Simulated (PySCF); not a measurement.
## Electronic structure of CH10N2OSi2 in real space

Input

```
{"job": {"kind": "nmr", "xc": "PBE0", "basis": "pcSseg-1"}, "charge": 0, "multiplicity": 1}
C     -1.103447    -1.449928     0.322251
N     -0.485838    -0.159869     0.079356
Si    -1.582823     1.176421     0.100418
Si     1.130939    -0.184718    -0.556949
N      1.895206     1.259525    -0.007993
O      1.966086    -1.456214     0.017443
H     -1.663142    -1.431719     1.259340
H     -0.343434    -2.224518     0.385127
H     -1.796682    -1.719089    -0.479702
H     -2.609683     1.020069    -0.941053
H     -0.818801     2.397490    -0.143682
H     -2.231365     1.205505     1.416773
H      1.156287    -0.481111    -1.988790
H      1.392424     2.122389    -0.123327
H      2.854503     1.391517    -0.284202
H      2.232169    -1.456807     0.933581
```

Launched as:

```sh
OMP_NUM_THREADS=1 python probes_run.py task.json out
```

Geometry: GFN2-xTB.

All numbers below come from PBE0/pcSseg-1, SCF density, gas phase, non-relativistic (PySCF).

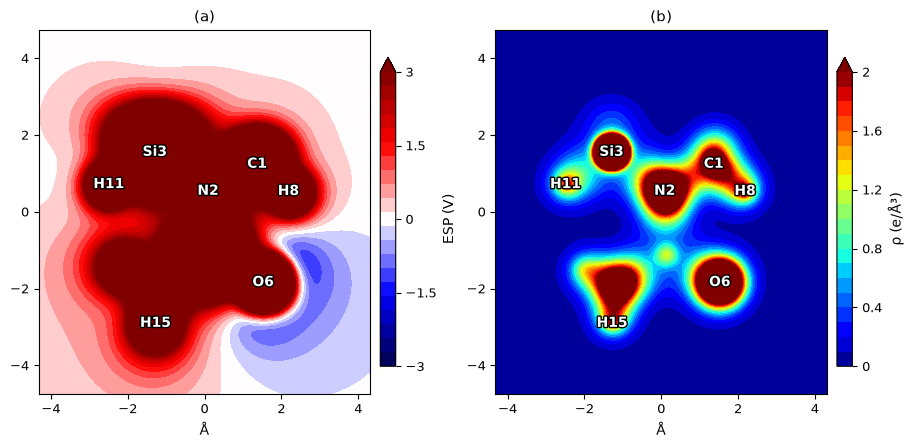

Figure 1. (a) molecular electrostatic potential; (b) electron density on the plane of atoms N2, C1 and H8.

What do the fields say about this system?

The plane passes through C, N, Si, O and H nuclei.
C–N (1.45 Å): ρ at the midpoint is about 1.9 e/Å³.
Si–N (1.73 Å): the density is about 1.1 e/Å³ at the midpoint.
C–H (1.09 Å): the density is about 2 e/Å³ at the midpoint.
Si–H (1.46 Å): ρ at the midpoint is about 0.81 e/Å³.
In this plane, outside the dense part of the molecule, the potential is most negative (−1.1 V) near O6.

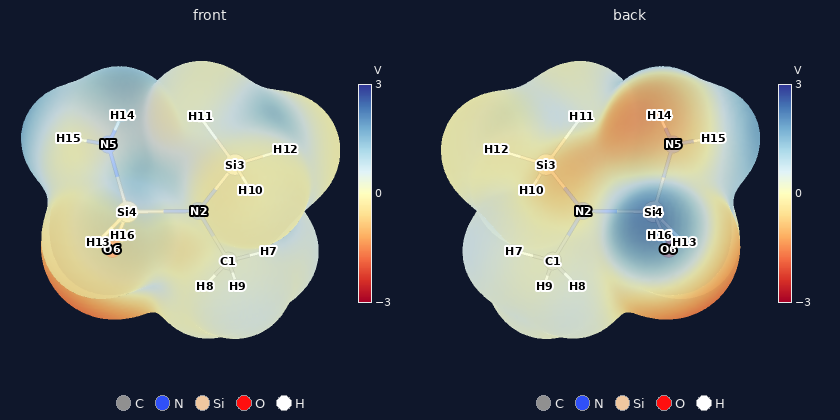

Figure 2. The molecular electrostatic potential painted on the density surface at 0.002 e/bohr³, seen from the front and from behind; the colour scale runs from red (negative) to blue (positive).

Where is the surface potential most negative and most positive?

The most negative region (about −1.6 V) lies over O6, the most positive (about +2.2 V) over H16. O6 is a likely acceptor of a hydrogen bond.

How polar is the molecule by this calculation?

Its dipole moment is 1.14 D.

The PBE0/pcSseg-1 NMR shielding run behind this (16 atoms in its input) took 49 s (wall time) on one thread of Arm Neoverse N1, with a peak memory of 0.75 GiB. The host was shared with other jobs.
